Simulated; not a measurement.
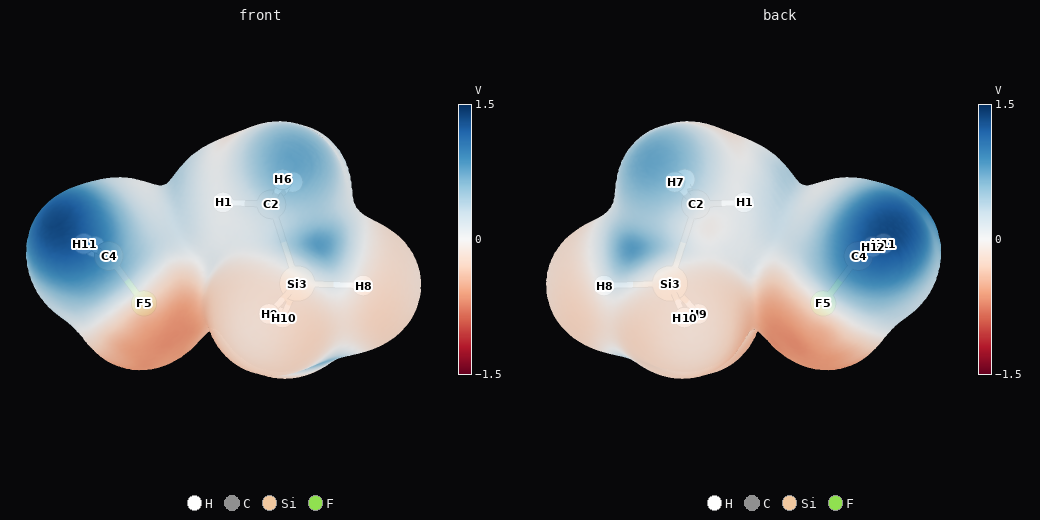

Figure. CH$_{6}$Si···CH$_{2}$F (doublet). The electrostatic potential painted on the density surface at 0.002 e/bohr³, seen from the front and from behind; red is negative and blue positive.

The reactant side of a reaction path; geometry: PBE0-D4/def2-TZVP.

Computed with UKS PBE0-D4/def2-TZVPP.

Input file:

```
crystal:
  periodic: [false, false, false]
  atoms:
    - {symbol: H, position_ang: [0.276030, -0.613436, 0.874302]}
    - {symbol: C, position_ang: [0.497019, 0.351240, 1.336759]}
    - {symbol: Si, position_ang: [0.152900, 1.751312, 0.144618]}
    - {symbol: C, position_ang: [-0.590177, -2.241138, -1.290816]}
    - {symbol: F, position_ang: [-0.699460, -1.016849, -1.801070]}
    - {symbol: H, position_ang: [1.545909, 0.351721, 1.641769]}
    - {symbol: H, position_ang: [-0.116882, 0.448216, 2.235049]}
    - {symbol: H, position_ang: [0.457469, 3.060682, 0.785993]}
    - {symbol: H, position_ang: [0.994870, 1.630951, -1.075316]}
    - {symbol: H, position_ang: [-1.276654, 1.762452, -0.265152]}
    - {symbol: H, position_ang: [0.281211, -2.795456, -1.613177]}
    - {symbol: H, position_ang: [-1.522036, -2.689596, -0.972959]}
basis:
  gaussian: {orbitals: def2-TZVPP}
magnetization: {spin_polarized: true, initial_magnetization: 1}
hamiltonian: {xc: pbe0, dispersion: d4}
output: {orbitals: {seedname: orbitals}}
```

Launched as:

```sh
dft run in.yaml --threads 8 --pin off --events-out ev --progress --plain --max-ram 19148MiB
```

Q: Where is the surface potential most negative and most positive?

A: The most negative region (about −0.7 V, or −16 kcal/mol for a unit charge) lies over F5, the most positive (about +1.3 V, or +30 kcal/mol for a unit charge) over H11 and H12.

Timing: the PBE0-D4/def2-TZVPP run behind this (12 atoms in its input) took 2.9 s on 8 threads of Arm Neoverse V1. The host was shared with other jobs. The program was a development build.
